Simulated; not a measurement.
In doubt: masses and optical values from hybrid runs of this build are listed as unsure (in some of the runs), which bears on the screening that GW takes from such a start.

LaBi (honeycomb monolayer), computed twice by G0W0.

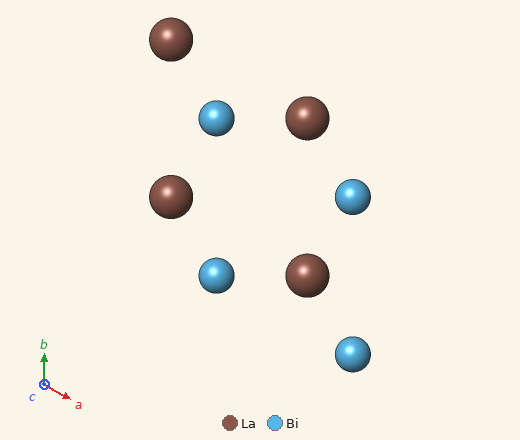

The structure (lanthanum brown, bismuth blue). 2×2×1 cells are drawn.

The cell holds 2 atoms: 1 La and 1 Bi. Its edges and angles: a = 5.405 Å, b = 5.405 Å, c = 23.200 Å, α = 90.0°, β = 90.0°, γ = 120.0°. Vacuum lies along c.

```
La Bi
1.0
     5.40528    0.00000    0.00000
    -2.70264    4.68111    0.00000
     0.00000    0.00000   23.20000
La Bi
1 1
Cartesian
  0.0000 3.1207 11.5902
  2.7026 1.5604 11.6098
```

The structure was relaxed with PBE. The runs that relaxed it are not among those shown. Spin-orbit coupling is left out unless a run names it. PAW set soft_2, made with PBE.

The first (start HSE06, 3×3×1 mesh, 362 empty bands, screening to 42 eV; 4 threads of Arm Neoverse V1, shared host) gave, on its mesh: starting gap 1.98 eV, G0W0 gap 2.72 eV, mean of 1 + 4πα/V (set by the cell height) 1.75, 5.6 min.

Question: The second changes start from HSE06 to PBE and frequency model from contour deformation to plasmon pole. What does it give?

It gave: starting gap 1.28 eV, G0W0 gap 2.82 eV, mean of 1 + 4πα/V (set by the cell height) 2.01, 65 s. The G0W0 gap moves by +0.11 eV, −0.70 eV from the start and +0.80 eV from the correction. Σc changes by −0.15 eV at the valence top and −1.10 eV at the conduction bottom, and Σx − Vxc between them by +1.76 eV.

Limits: not at the basis limit; f levels unsure; coarse mesh for a sheet; no spin-orbit coupling.

[Paths, hosts, dates, memory and timing lines, banners, echoed tables and standing remarks are left out of the program output.]

[Logs are printed without paths, hosts, clocks, repeated set-up lines and the standing remarks that a program may print on its own settings, such as how far it seeks lower states.]

[Runs of the session that timed out or met a known fault of the program may be left out.]

[Cells called generated may have been cut or substituted from an entry of the Crystallography Open Database or the Materials Project.]

[Hosts, paths, dates, database ids (printed as entryN), source tags and the programs' standing remarks are cut or masked in the printed files.]
